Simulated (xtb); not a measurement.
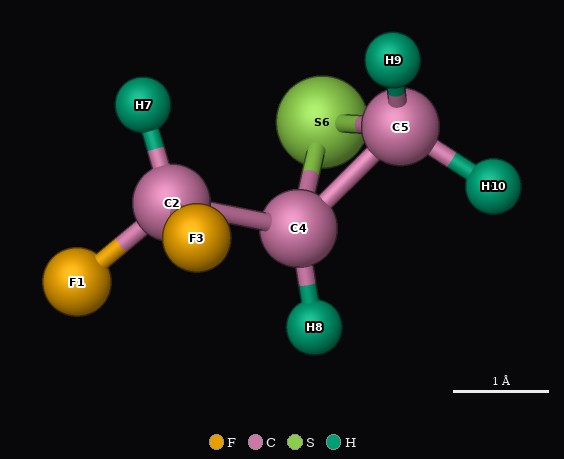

Figure 1. The structure as given in the input (ball-and-stick view, seen at a tilt; atoms are numbered from 1 in the order of the input). Bond lengths as drawn: C–C 1.52 to 1.62 Å, C–F 1.33 to 1.37 Å, C–H 1.04 to 1.16 Å and C–S 1.79 to 1.84 Å.

# C3H4F2S: geometry relaxation (part 1 of 3)

C3H4F2S, SMILES FC(F)C1CS1, computed with GFN2-xTB (xtb 6.7.1).

**The input (mol.xyz)**
```
10

F     -0.29589000    -2.25550000     0.69375000
C      0.34401000    -1.04251000     0.64675000
F      1.56413000    -1.27171000     0.16294000
C     -0.41830000    -0.09284000    -0.41531000
C     -0.03823000     1.38085000    -0.32622000
S     -1.68130000     1.03938000     0.29417000
H      0.46639000    -0.59746000     1.61805000
H     -0.77219000    -0.60788000    -1.29774000
H      0.79408000     1.66253000     0.23304000
H     -0.06063000     1.70516000    -1.44361000
```

**File .CHRG**
```
0
```

**File .UHF**
```
0
```

Run as:
```bash
xtb mol.xyz --opt lax > run.log 2> xtb.err
```

**What the program printed**
```
* xtb version 6.7.1
   ID    Z sym.   atoms
    1    9 F      1, 3
    2    6 C      2, 4, 5
    3   16 S      6
    4    1 H      7-10

           -------------------------------------------------
          |                Calculation Setup                |
           -------------------------------------------------

          program call               : xtb mol.xyz --opt lax
          coordinate file            : mol.xyz
          omp threads                :                     1

           -------------------------------------------------
          |                 G F N 2 - x T B                 |
           -------------------------------------------------

      * Hamiltonian:
        H0-scaling (s, p, d)           1.850000    2.230000    2.230000
        zeta-weighting                 0.500000
      * Dispersion:
        s8                             2.700000
        a1                             0.520000
        a2                             5.000000
        s9                             5.000000
      * Repulsion:
        kExp                           1.500000    1.000000
        rExp                           1.000000
      * Coulomb:
        alpha                          2.000000
        third order                    shell-resolved
        anisotropic                    true
        a3                             3.000000
        a5                             4.000000
        cn-shift                       1.200000
        cn-exp                         4.000000
        max-rad                        5.000000

          ...................................................
          :                      SETUP                      :
          :.................................................:
          :  # basis functions                  34          :
          :  # atomic orbitals                  33          :
          :  # shells                           17          :
          :  # electrons                        36          :
          :  max. iterations                   250          :
          :  Hamiltonian                  GFN2-xTB          :
          :  restarted?                      false          :
          :  GBSA solvation                  false          :
          :  PC potential                    false          :
          :  electronic temp.          300.0000000     K    :
          :  accuracy                    1.0000000          :
          :  -> integral cutoff          0.2500000E+02      :
          :  -> integral neglect         0.1000000E-07      :
          :  -> SCF convergence          0.1000000E-05 Eh   :
          :  -> wf. convergence          0.1000000E-03 e    :
          :  Broyden damping             0.4000000          :
          :  net charge                          0          :
          :  unpaired electrons                  0          :
          ...................................................

 iter      E             dE          RMSdq      gap      omega  full diag
   1    -21.2075087 -0.212075E+02  0.546E+00    4.26       0.0  T
   2    -21.2529743 -0.454656E-01  0.292E+00    3.70       1.0  T
   3    -21.2547813 -0.180704E-02  0.117E+00    3.59       1.0  T
   4    -21.2558139 -0.103253E-02  0.363E-01    3.47       1.0  T
   5    -21.2557771  0.367194E-04  0.159E-01    3.46       1.0  T
   6    -21.2558847 -0.107589E-03  0.512E-02    3.47       1.0  T
   7    -21.2558858 -0.106071E-05  0.180E-02    3.47       1.8  T
   8    -21.2558867 -0.880009E-06  0.596E-03    3.47       5.3  T
   9    -21.2558867 -0.203394E-07  0.205E-03    3.47      15.4  T
  10    -21.2558867 -0.108423E-07  0.578E-04    3.47      54.7  T
  11    -21.2558867 -0.447383E-09  0.198E-04    3.47     160.1  T

   *** convergence criteria satisfied after 11 iterations ***

         #    Occupation            Energy/Eh            Energy/eV
      -------------------------------------------------------------
         1        2.0000           -0.8633190             -23.4921
       ...           ...                  ...                  ...
        12        2.0000           -0.5286060             -14.3841
        13        2.0000           -0.5208459             -14.1729
        14        2.0000           -0.5102986             -13.8859
        15        2.0000           -0.4916137             -13.3775
        16        2.0000           -0.4733750             -12.8812
        17        2.0000           -0.4644829             -12.6392
        18        2.0000           -0.3889710             -10.5844 (HOMO)
        19                         -0.2614000              -7.1131 (LUMO)
        20                         -0.1854198              -5.0455
        21                         -0.0743900              -2.0243
        22                         -0.0561910              -1.5290
        23                         -0.0200639              -0.5460
       ...                                ...                  ...
        33                          0.3640574               9.9065
      -------------------------------------------------------------
                  HL-Gap            0.1275710 Eh            3.4714 eV
             Fermi-level           -0.3251855 Eh           -8.8487 eV

 SCC (total)                   0 d,  0 h,  0 min,  0.015 sec
 SCC setup                      ...        0 min,  0.000 sec (  0.796%)
 Dispersion                     ...        0 min,  0.000 sec (  0.388%)
 classical contributions        ...        0 min,  0.000 sec (  0.140%)
 integral evaluation            ...        0 min,  0.001 sec (  8.574%)
 iterations                     ...        0 min,  0.008 sec ( 56.688%)
 molecular gradient             ...        0 min,  0.005 sec ( 31.498%)
 printout                       ...        0 min,  0.000 sec (  1.761%)

         :::::::::::::::::::::::::::::::::::::::::::::::::::::
         ::                     SUMMARY                     ::
         :::::::::::::::::::::::::::::::::::::::::::::::::::::
         :: total energy             -21.129549863965 Eh    ::
         :: gradient norm              0.133275533192 Eh/a0 ::
         :: HOMO-LUMO gap              3.471382925556 eV    ::
         ::.................................................::
         :: SCC energy               -21.255883339286 Eh    ::
         :: -> isotropic ES            0.029042328838 Eh    ::
         :: -> anisotropic ES          0.000337890505 Eh    ::
         :: -> anisotropic XC         -0.002118148175 Eh    ::
         :: -> dispersion             -0.005774922245 Eh    ::
         :: repulsion energy           0.126333475321 Eh    ::
         :: add. restraining           0.000000000000 Eh    ::
         :: total charge              -0.000000000000 e     ::
         :::::::::::::::::::::::::::::::::::::::::::::::::::::

      -----------------------------------------------------------
     |                   =====================                   |
     |                        A N C O P T                        |
     |                   =====================                   |
     |               Approximate Normal Coordinate               |
     |                Rational Function Optimizer                |
      -----------------------------------------------------------
      -----------------------------------------------------------
     |                   =====================                   |
     |                        A N C O P T                        |
     |                   =====================                   |
     |               Approximate Normal Coordinate               |
     |                Rational Function Optimizer                |
      -----------------------------------------------------------

          ...................................................
          :                      SETUP                      :
          :.................................................:
          :   optimization level               lax          :
          :   max. optcycles                   200          :
          :   ANC micro-cycles                  20          :
          :   degrees of freedom                24          :
          :.................................................:
          :   RF solver                   davidson          :
          :   write xtbopt.log                true          :
          :   linear?                        false          :
          :   energy convergence         0.2000000E-04 Eh   :
          :   grad. convergence          0.2500000E-02 Eh/α :
          :   maxmium RF displ.          1.0000000          :
          :   Hlow (freq-cutoff)         0.1000000E-01      :
          :   Hmax (freq-cutoff)         5.0000000          :
          :   S6 in model hess.         20.0000000          :
          ...................................................

generating ANC from exact Hessian ...
Using Lindh-Hessian (1995)
 Shifting diagonal of input Hessian by    2.3297635423582810E-003
 Lowest  eigenvalues of input Hessian
    0.000000    0.000000    0.000000    0.000000    0.000000    0.000000
    0.010000    0.011927    0.018277    0.034979    0.048725    0.050544
    0.065445    0.077588    0.104515    0.128992    0.156672    0.177915
 Highest eigenvalues
    0.985260    1.114679    1.159075    1.426037    1.556605    1.631876

........................................................................
.............................. CYCLE    1 ..............................
........................................................................

 iter      E             dE          RMSdq      gap      omega  full diag
   1    -21.2558867 -0.212559E+02  0.281E-05    3.47       0.0  T
   2    -21.2558867 -0.425970E-11  0.127E-05    3.47    2497.9  T
   3    -21.2558867 -0.490274E-12  0.738E-06    3.47    4282.5  T
     SCC iter.                  ...        0 min,  0.003 sec
     gradient                   ...        0 min,  0.005 sec
 * total energy  :   -21.1295499 Eh     change       -0.1234319E-09 Eh
   gradient norm :     0.1332752 Eh/α   predicted     0.0000000E+00 (-100.00%)
   displ. norm   :     0.3346688 α      lambda       -0.2640343E-01
   maximum displ.:     0.1419589 α      in ANC's #4, #13, #7, ...

........................................................................
.............................. CYCLE    2 ..............................
........................................................................

 iter      E             dE          RMSdq      gap      omega  full diag
   1    -21.2777090 -0.212777E+02  0.676E-01    3.57       0.0  T
   2    -21.2778027 -0.936793E-04  0.387E-01    3.54       1.0  T
   3    -21.2777814  0.213097E-04  0.105E-01    3.54       1.0  T
   4    -21.2778206 -0.391783E-04  0.350E-02    3.53       1.0  T
   5    -21.2778216 -0.103342E-05  0.997E-03    3.53       3.2  T
   6    -21.2778219 -0.331733E-06  0.321E-03    3.53       9.9  T
   7    -21.2778219 -0.627441E-09  0.112E-03    3.53      28.1  T
   8    -21.2778219 -0.265272E-08  0.351E-04    3.53      90.2  T
   9    -21.2778219 -0.476561E-10  0.102E-04    3.53     310.9  T
     SCC iter.                  ...        0 min,  0.007 sec
     gradient                   ...        0 min,  0.004 sec
 * total energy  :   -21.1466979 Eh     change       -0.1714806E-01 Eh
   gradient norm :     0.0551467 Eh/α   predicted    -0.1468035E-01 ( -14.39%)
   displ. norm   :     0.2546856 α      lambda       -0.8109076E-02
   maximum displ.:     0.1698771 α      in ANC's #4, #15, #7, ...

........................................................................
.............................. CYCLE    3 ..............................
........................................................................

 iter      E             dE          RMSdq      gap      omega  full diag
   1    -21.2914058 -0.212914E+02  0.413E-01    3.59       0.0  T
   2    -21.2914696 -0.638359E-04  0.232E-01    3.58       1.0  T
   3    -21.2914611  0.856315E-05  0.798E-02    3.58       1.0  T
   4    -21.2914846 -0.235583E-04  0.311E-02    3.58       1.0  T
   5    -21.2914850 -0.357883E-06  0.428E-03    3.58       7.4  T
   6    -21.2914850 -0.483671E-07  0.195E-03    3.58      16.2  T
   7    -21.2914850 -0.680352E-09  0.449E-04    3.58      70.5  T
   8    -21.2914850 -0.233214E-09  0.184E-04    3.58     171.9  T
     SCC iter.                  ...        0 min,  0.011 sec
     gradient                   ...        0 min,  0.006 sec
 * total energy  :   -21.1490502 Eh     change       -0.2352273E-02 Eh
   gradient norm :     0.0258535 Eh/α   predicted    -0.4317538E-02 (  83.55%)
   displ. norm   :     0.1372123 α      lambda       -0.1762507E-02
   maximum displ.:     0.1023321 α      in ANC's #4, #3, #7, ...

........................................................................
.............................. CYCLE    4 ..............................
........................................................................

 iter      E             dE          RMSdq      gap      omega  full diag
   1    -21.2870935 -0.212871E+02  0.183E-01    3.61       0.0  T
   2    -21.2871012 -0.765389E-05  0.101E-01    3.60       1.0  T
   3    -21.2871001  0.106075E-05  0.345E-02    3.60       1.0  T
   4    -21.2871028 -0.264698E-05  0.825E-03    3.60       3.8  T
   5    -21.2871028 -0.832193E-08  0.191E-03    3.60      16.5  T
   6    -21.2871028 -0.262100E-08  0.114E-03    3.60      27.7  T
   7    -21.2871028 -0.110941E-08  0.206E-04    3.60     153.3  T
   8    -21.2871028 -0.871623E-10  0.903E-05    3.60     350.3  T
     SCC iter.                  ...        0 min,  0.007 sec
     gradient                   ...        0 min,  0.005 sec
 * total energy  :   -21.1498985 Eh     change       -0.8483443E-03 Eh
   gradient norm :     0.0066393 Eh/α   predicted    -0.8978439E-03 (   5.83%)
   displ. norm   :     0.0338381 α      lambda       -0.8254974E-04
   maximum displ.:     0.0203399 α      in ANC's #2, #1, #8, ...

........................................................................
.............................. CYCLE    5 ..............................
........................................................................

 iter      E             dE          RMSdq      gap      omega  full diag
   1    -21.2874521 -0.212875E+02  0.508E-02    3.59       0.0  T
   2    -21.2874530 -0.838669E-06  0.280E-02    3.60       1.1  T
   3    -21.2874529  0.989015E-07  0.936E-03    3.60       3.4  T
   4    -21.2874531 -0.245787E-06  0.278E-03    3.60      11.4  T
   5    -21.2874531 -0.504449E-08  0.992E-04    3.60      31.9  T
   6    -21.2874531 -0.194281E-08  0.325E-04    3.60      97.3  T
     SCC iter.                  ...        0 min,  0.006 sec
     gradient                   ...        0 min,  0.005 sec
 * total energy  :   -21.1499444 Eh     change       -0.4590233E-04 Eh
   gradient norm :     0.0029758 Eh/α   predicted    -0.4132391E-04 (  -9.97%)
   displ. norm   :     0.0199921 α      lambda       -0.2809260E-04
   maximum displ.:     0.0134926 α      in ANC's #3, #11, #6, ...

........................................................................
.............................. CYCLE    6 ..............................
........................................................................

 iter      E             dE          RMSdq      gap      omega  full diag
   1    -21.2876989 -0.212877E+02  0.308E-02    3.60       0.0  T
   2    -21.2876992 -0.394339E-06  0.158E-02    3.60       2.0  T
   3    -21.2876992 -0.282217E-08  0.612E-03    3.60       5.2  T
   4    -21.2876993 -0.765815E-07  0.217E-03    3.60      14.6  T
   5    -21.2876993 -0.323656E-08  0.435E-04    3.60      72.7  T
   6    -21.2876993 -0.641297E-09  0.193E-04    3.60     163.5  T
     SCC iter.                  ...        0 min,  0.005 sec
     gradient                   ...        0 min,  0.005 sec
 * total energy  :   -21.1499595 Eh     change       -0.1504690E-04 Eh
   gradient norm :     0.0010377 Eh/α   predicted    -0.1405266E-04 (  -6.61%)
   displ. norm   :     0.0139705 α      lambda       -0.2494980E-05
   maximum displ.:     0.0089755 α      in ANC's #2, #1, #3, ...

   *** GEOMETRY OPTIMIZATION CONVERGED AFTER 6 ITERATIONS ***

------------------------------------------------------------------------
 total energy gain   :        -0.0204096 Eh      -12.8072 kcal/mol
 total RMSD          :         0.1379412 a0        0.0730 Å
 total power (kW/mol):        -8.9309097 (step) -588.8466 (real)
------------------------------------------------------------------------
```

Cost: the xtb run behind this (10 atoms in its input) took 0.21 s (wall time) on one thread of Intel Xeon at 2.5 GHz (Skylake/Cascade Lake). The host was shared with other jobs, which can slow a run.
